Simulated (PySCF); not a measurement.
**NMR shielding calculation of C4H2BF5**

System: C4H2BF5.
Method: GIAO PBE0/pcSseg-1 NMR shielding, non-relativistic, gas phase (PySCF 2.14.0).

The geometry comes from this level: GFN2-xTB. It belongs to a series of runs on one base structure; here: H on C replaced by CHF2. Figures and captions count atoms from 1; the log counts them from 0 in places.

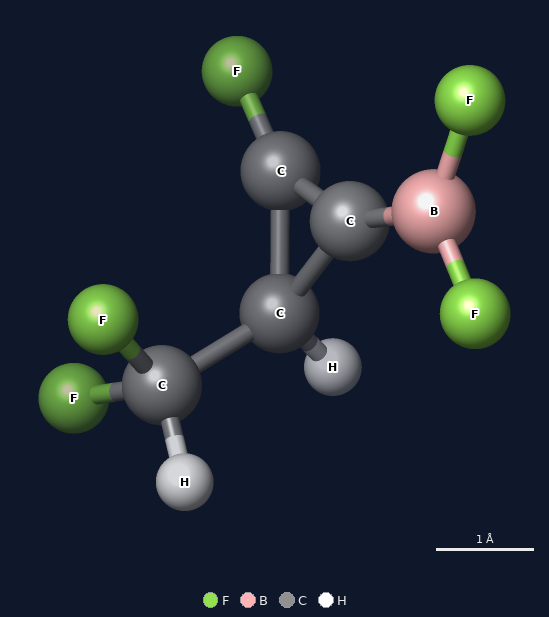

**Figure 1.** The structure as given in the input (ball-and-stick view, seen at a tilt). Bond lengths as drawn: B–C 1.52 Å, B–F 1.31 Å, C–C 1.31 to 1.54 Å, C–F 1.30 to 1.36 Å and C–H 1.09 to 1.10 Å.

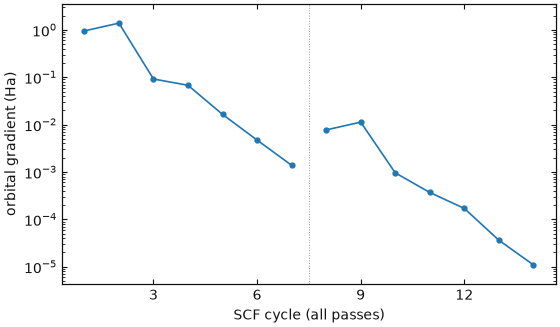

**Figure 2.** Convergence of the self-consistent field: orbital gradient against the SCF cycle. The dotted line marks the change from a coarse to the final integration grid. The first 7 cycles use a coarse grid, the final grid takes over at cycle 8, and the field converges after 14 cycles in all.

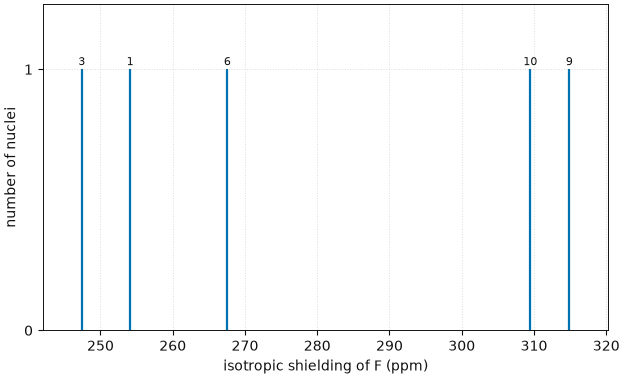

**Figure 3.** Isotropic shieldings of the fluorine nuclei in this fixed geometry, labelled by atom number; shielding grows to the right, so chemical shift grows to the left. The least shielded is F3 (247.4 ppm), the most shielded F9 (314.9 ppm).

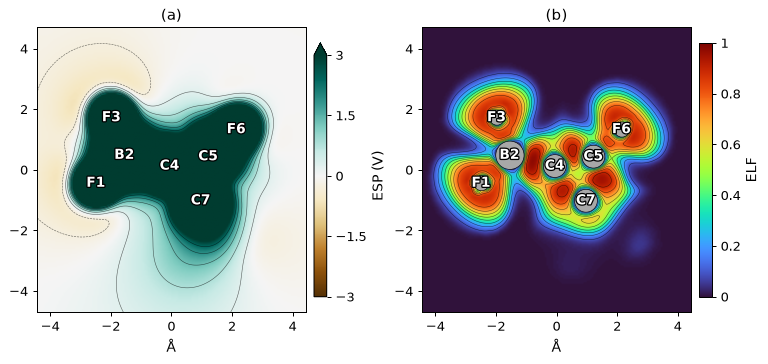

**Figure 4.** (a) molecular electrostatic potential; (b) electron localisation function on the plane of atoms F1, B2 and C4. Grey discs, where drawn, cover atomic cores. The section cuts through F, B and C sites. C–C (1.31 Å): the ELF peaks at about 0.85 between the atoms (a double or triple bond). B–F (1.31 Å): the ELF peaks at about 0.85 between the atoms, which marks a polar covalent bond. C–C (1.48 Å): the ELF peaks at about 0.85 between the atoms, which marks localised, shared-pair bonding.

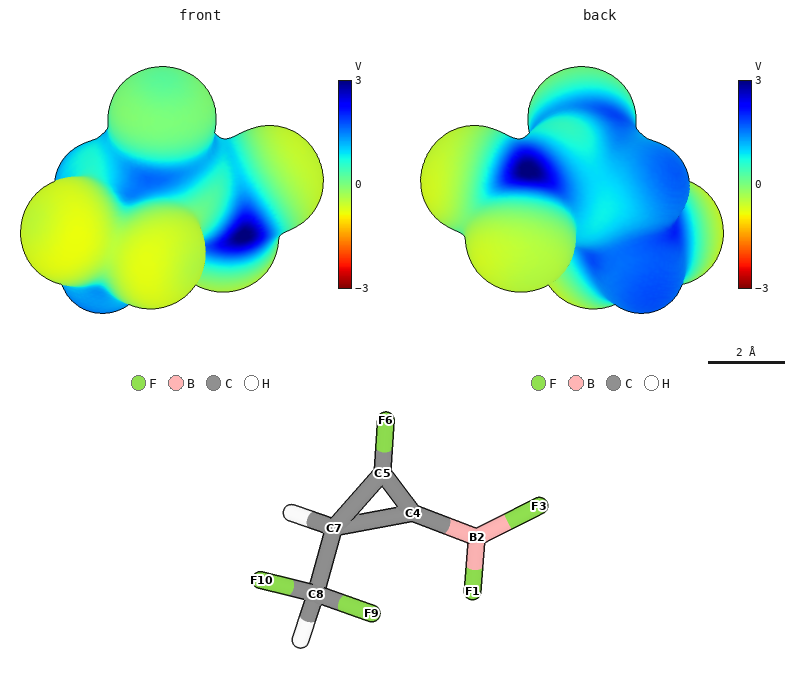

**Figure 5.** The electrostatic potential painted on the density surface at 0.004 e/bohr³, seen at a tilt and from behind; the colour scale runs from red (negative) to blue (positive). The bare structure is drawn below in the same view. A positive charge is drawn to the negative regions and a negative charge to the positive ones.

The input and output of the run follow.

Input file:
```
{"job": {"kind": "nmr", "xc": "PBE0", "basis": "pcSseg-1"}, "charge": 0, "multiplicity": 1}
F      2.703926    -0.973689     0.212912
B      2.180203     0.221547     0.374225
F      2.962409     1.111195     0.941335
C      0.762773     0.550658    -0.079804
C     -0.270066     1.350709    -0.188973
F     -0.810478     2.517851    -0.020267
C     -0.526560    -0.006993    -0.708619
C     -1.374167    -0.979085     0.091780
F     -1.206538    -0.786059     1.419902
F     -2.692665    -0.783822    -0.160547
H     -0.581713    -0.189825    -1.776988
H     -1.145926    -2.033174    -0.130985
```

The first line tells a small driver script what to run in PySCF; the rest is the geometry in Å.

Command:
```bash
OMP_NUM_THREADS=1 python <driver script> task.json out
```

The program's output:
```
coarse grid: 12104 points
cycle   1  E = -676.7534993928  dE =  1.743e+00  |g| = 9.522e-01  |ddm| = 3.226e+00
cycle   2  E = -676.6013049444  dE =  1.522e-01  |g| = 1.388e+00  |ddm| = 1.368e+00
cycle   3  E = -676.9008435256  dE = -2.995e-01  |g| = 9.185e-02  |ddm| = 8.569e-01
cycle   4  E = -676.9018240549  dE = -9.805e-04  |g| = 6.760e-02  |ddm| = 1.278e-01
cycle   5  E = -676.9028719521  dE = -1.048e-03  |g| = 1.645e-02  |ddm| = 6.042e-02
cycle   6  E = -676.9029259798  dE = -5.403e-05  |g| = 4.717e-03  |ddm| = 1.524e-02
cycle   7  E = -676.9029305359  dE = -4.556e-06  |g| = 1.383e-03  |ddm| = 4.458e-03
final grid: 124808 points
cycle   8  E = -676.9899460791  dE = -7.538e-05  |g| = 7.730e-03  |ddm| = 2.962e-02
cycle   9  E = -676.9899355723  dE =  1.051e-05  |g| = 1.128e-02  |ddm| = 1.288e-02
cycle  10  E = -676.9899570668  dE = -2.149e-05  |g| = 9.593e-04  |ddm| = 7.675e-03
cycle  11  E = -676.9899571950  dE = -1.282e-07  |g| = 3.693e-04  |ddm| = 1.054e-03
cycle  12  E = -676.9899572146  dE = -1.954e-08  |g| = 1.701e-04  |ddm| = 3.955e-04
cycle  13  E = -676.9899572212  dE = -6.604e-09  |g| = 3.627e-05  |ddm| = 1.485e-04
cycle  14  E = -676.9899572214  dE = -2.647e-10  |g| = 1.095e-05  |ddm| = 2.915e-05
converged SCF energy = -676.9899572214

GIAO shielding tensors (ppm)
atom      isotropic    diamagn.    paramagn.     s11        s22        s33       span
  0 F      254.111     468.191    -214.079     86.038    305.063    371.233    285.195
  1 B       82.104     194.079    -111.975     74.796     81.757     89.758     14.963
  2 F      247.412     465.473    -218.061     91.463    281.680    369.094    277.631
  3 C      111.401     258.386    -146.985     16.385    141.460    176.357    159.972
  4 C       10.724     255.012    -244.287   -126.320     66.465     92.028    218.348
  5 F      267.565     470.339    -202.774     94.112    201.758    506.826    412.714
  6 C      151.552     252.484    -100.932    112.982    133.591    208.085     95.103
  7 C       67.189     237.705    -170.516     47.869     68.127     85.571     37.702
  8 F      314.902     474.571    -159.669    211.347    321.409    411.948    200.601
  9 F      309.496     469.863    -160.367    208.307    337.865    382.317    174.010
 10 H       29.148      30.260      -1.113     24.095     27.324     36.024     11.930
 11 H       25.408      27.669      -2.262     22.847     24.590     28.786      5.939
```

Results in brief:

| quantity | value |
| --- | --- |
| outcome | converged |
| total energy | −676.989957 hartree |
| HOMO | −8.39 eV |
| LUMO | −1.95 eV |
| dipole moment | 1.86 D |
| isotropic shielding, F | 247.4 to 314.9 ppm |
| isotropic shielding, B | 82.1 ppm |
| isotropic shielding, C | 10.7 to 151.6 ppm |
| isotropic shielding, H | 25.4 to 29.1 ppm |
| hardware | 1 CPU thread, shared host |
| wall time | 57 s |
| peak memory | 0.8 GiB |

Hardware used: one thread of Arm Neoverse N1. The machine was shared with other jobs.
